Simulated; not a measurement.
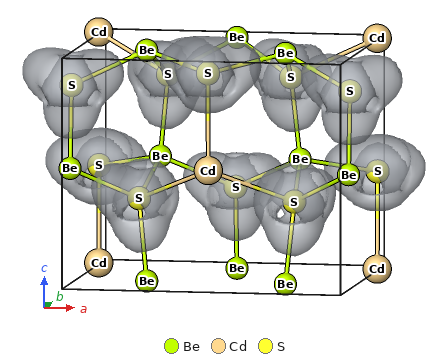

Figure 1: Be$_{3}$CdS$_{4}$. Isosurface of the ELF at 0.8 (grey), seen slightly off an axis. Core shells and regions of very low density are left out. Sticks mark near contacts.

Space group Pmn2₁; a generated structure, not necessarily the stable one; changed on purpose from its base cell (volume × 0.94, shape and atoms relaxed); computed pressure about 6 GPa in this cell.

The calculation used DFT PBE, scalar-relativistic, plane waves, PAW.

In a PAW calculation such maps are meaningful between the atoms, not at the nuclei.

```cif
data_structure
_symmetry_space_group_name_H-M 'P 1'
_symmetry_Int_Tables_number 1
_cell_length_a 7.1070
_cell_length_b 6.1130
_cell_length_c 5.8373
_cell_angle_alpha 90.000
_cell_angle_beta 90.000
_cell_angle_gamma 90.000
_cell_volume 253.60
loop_
_atom_site_label
_atom_site_type_symbol
_atom_site_fract_x
_atom_site_fract_y
_atom_site_fract_z
_atom_site_occupancy
Be1 Be 0.50000 0.81586 0.99961 1
Be2 Be 0.74894 0.33824 0.99883 1
Be3 Be 0.25106 0.33824 0.99883 1
Be4 Be 0.00000 0.18414 0.49961 1
Be5 Be 0.24894 0.66176 0.49883 1
Be6 Be 0.75106 0.66176 0.49883 1
Cd1 Cd 0.50000 0.16162 0.50680 1
Cd2 Cd 0.00000 0.83838 0.00680 1
S1 S 0.50000 0.78254 0.35643 1
S2 S 0.77899 0.35306 0.35531 1
S3 S 0.22101 0.35306 0.35531 1
S4 S 0.50000 0.15345 0.92887 1
S5 S 0.00000 0.21746 0.85643 1
S6 S 0.27899 0.64694 0.85531 1
S7 S 0.72101 0.64694 0.85531 1
S8 S 0.00000 0.84655 0.42887 1
```

Where are the electrons localised?

At this value the surface marks out eight regions wrapped around S (the valence shell of each), counted in one cell of 16 atoms. Regions shared between cells count once.

Values along some short contacts:
Be–S (2.06 Å): the ELF peaks at about 0.95 between the atoms; a polar covalent bond. Cd–S (2.46 Å): the ELF peaks at about 0.90 in the valence shell of S, 0.8 Å from its nucleus, and is about 0.35 at the midpoint.

The PBE fixed-volume relaxation behind this (16 atoms in its input) took 3.5 min (wall time) on one thread of AMD EPYC 7R43 (Zen 3), with a peak memory of 0.68 GiB. Launch command: `dft run input.yaml --threads 1 --pin off --max-ram 2560MiB --backend cpu --events-out ev --progress --plain --runs-dir out`. The host was shared, and the program was a development build.
